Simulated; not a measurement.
**C2H3AlF2: frequency calculation**

C2H3AlF2, SMILES C=[CH][Al]([F])[F], computed with PBE/def2-SVP, RKS.

The geometry was optimised with PBE/def2-SVP. Figures and captions count atoms from 1; the log counts them from 0 in places.

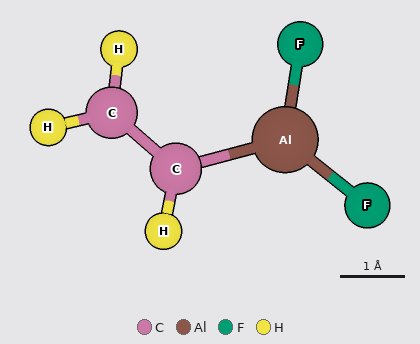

*The input geometry (ball-and-stick view, seen at a tilt). Sticks mark near contacts.*

Bond lengths as drawn: Al–C 1.93 Å, Al–F 1.67 Å, C–C 1.35 Å and C–H 1.10 to 1.11 Å.

Summary

```tsv
quantity	value
outcome	converged
total energy	−519.531963 hartree
basis functions	89
largest force	0.001 eV/Å
zero-point energy	0.045867 hartree
dipole moment	2.33 D
wavenumbers, lowest and highest	81 and 3130 cm⁻¹
hardware	1 thread of AMD EPYC (Zen 5), 16 GiB of memory available, shared host
wall time	25 s
peak memory	0.13 GiB
```

Input file
```yaml
crystal:
  periodic: [false, false, false]
  atoms:
    - {symbol: C, position_ang: [0.451202, 0.003256, 1.339253]}
    - {symbol: C, position_ang: [-0.231178, -0.576263, 0.325320]}
    - {symbol: Al, position_ang: [-0.286263, 0.248446, -1.419471]}
    - {symbol: F, position_ang: [-1.107668, -0.406559, -2.718848]}
    - {symbol: F, position_ang: [0.519547, 1.691737, -1.674759]}
    - {symbol: H, position_ang: [0.995338, 0.956057, 1.211229]}
    - {symbol: H, position_ang: [0.502030, -0.443247, 2.349663]}
    - {symbol: H, position_ang: [-0.750909, -1.530527, 0.532113]}
basis:
  gaussian:
    orbitals: def2-SVP
phonons:
  temperatures:
    t_min: 298.15
    t_max: 298.15
    t_step: 1
hamiltonian:
  xc: {name: PBE}
```

Run as:
```bash
dft run job.yaml --threads 1 --pin off --max-ram 3480MiB --events-out events.jsonl --progress --plain --runs-dir runs
```

Log
```
Functional definition: PBE
  name "PBE"
  parameter kappa = 0.804
  parameter beta = 0.06672455060314922
  exchange = pbe_x(kappa = kappa, mu = beta*pi^2/3)
  correlation = pbe_c(beta = beta)
979 factors; their error is unknown
mean field evaluation 1: about -14126.8470 eV, gradient 6.9e1 eV
mean field evaluation 2: about -14103.5242 eV, gradient 1.3e2 eV
mean field evaluation 4: about -14136.9276 eV, gradient 1.1e1 eV
mean field evaluation 8: about -14137.2421 eV, gradient 1.2e-1 eV
mean field evaluation 16: about -14137.1849 eV, gradient 1.5e-4 eV
mean field -14137.18486403 eV, -519.5319612251 hartree, gradient 2.5e-5 eV, S^2 0.000000; 0 other end points of the search recorded, 0 dependent functions left out
the calculation of the forces begins
reference -14137.18490269 eV, -519.5319626456 hartree; 23, 23 occupied and 66, 66 virtual orbitals, 979 factors
these checks for a lower state are left out or cut short: stability, starts, cluster_reference, orbital_swaps, neighbouring_geometries, increment
979 factors; their error is unknown
mean field -14137.18476681 eV, -519.5319576522 hartree, gradient 2.0e-6 eV, S^2 0.000000; 0 other end points of the search recorded, 0 dependent functions left out
[... from here on the field's lines of each further geometry are left out, up to the last ...]
the calculation of the forces begins
reference -14137.18488709 eV, -519.5319620724 hartree; 23, 23 occupied and 66, 66 virtual orbitals, 979 factors
these checks for a lower state are left out or cut short: stability, starts, cluster_reference, orbital_swaps, neighbouring_geometries, increment
979 factors; their error is unknown
mean field -14137.18484790 eV, -519.5319606323 hartree, gradient 1.4e-6 eV, S^2 0.000000; 0 other end points of the search recorded, 0 dependent functions left out
the calculation of the forces begins
reference -14137.18488656 eV, -519.5319620529 hartree; 23, 23 occupied and 66, 66 virtual orbitals, 979 factors
Total energy: -14137.18490269 eV, -519.5319626456 hartree
Atom 0 at     0.451202     0.003256     1.339253 Å, force    -0.000474    -0.000109    -0.000356 eV/Å
Atom 1 at    -0.231178    -0.576263     0.325320 Å, force     0.000070     0.000398     0.000848 eV/Å
Atom 2 at    -0.286263     0.248446    -1.419471 Å, force     0.000597    -0.000639    -0.000845 eV/Å
Atom 3 at    -1.107668    -0.406559    -2.718848 Å, force    -0.000188     0.000168     0.000088 eV/Å
Atom 4 at     0.519547     1.691737    -1.674759 Å, force    -0.000158     0.000401     0.000227 eV/Å
Atom 5 at     0.995338     0.956057     1.211229 Å, force     0.000076    -0.000070     0.000039 eV/Å
Atom 6 at     0.502030    -0.443247     2.349663 Å, force     0.000196    -0.000020    -0.000111 eV/Å
Atom 7 at    -0.750909    -1.530527     0.532113 Å, force    -0.000118    -0.000129     0.000111 eV/Å
Dipole moment:     0.039475    -0.172072     0.451976 e Å
Vibrations: 81.05 98.94 228.91 241.72 310.38 465.13 584.06 819.29 917.61 967.01 968.63 1020.41 1220.37 1371.46 1598.77 3038.61 3070.70 3130.41 cm⁻¹, zero-point energy 1.248115 eV
```

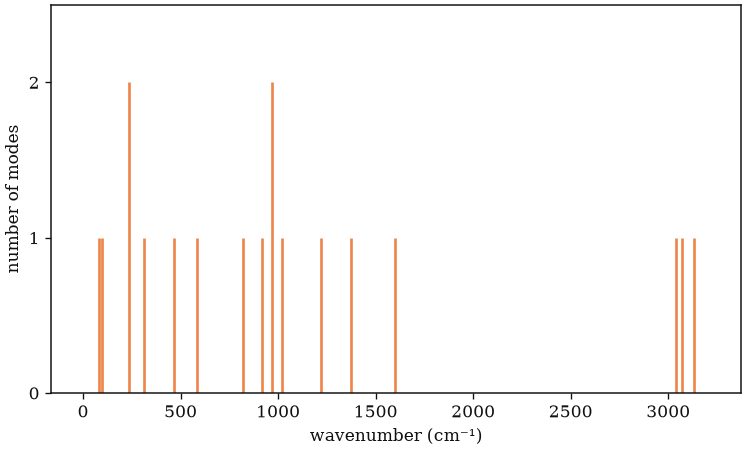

*Harmonic vibrational wavenumbers from the force constants; neighbouring modes closer than 14 cm⁻¹ are counted in one stick.*

18 modes from 81 to 3130 cm⁻¹, none imaginary.

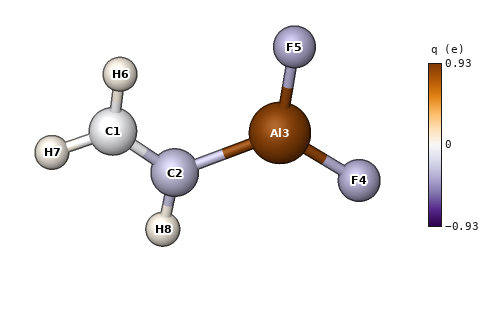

*Mulliken charges, as the colour of each atom (ball-and-stick view, seen at a tilt; atoms are numbered from 1 in the order of the input; Mulliken charges depend strongly on the basis).*

By element: C −0.30 to −0.03, Al +0.89, F −0.36 to −0.35 and H +0.05 to +0.06 e.
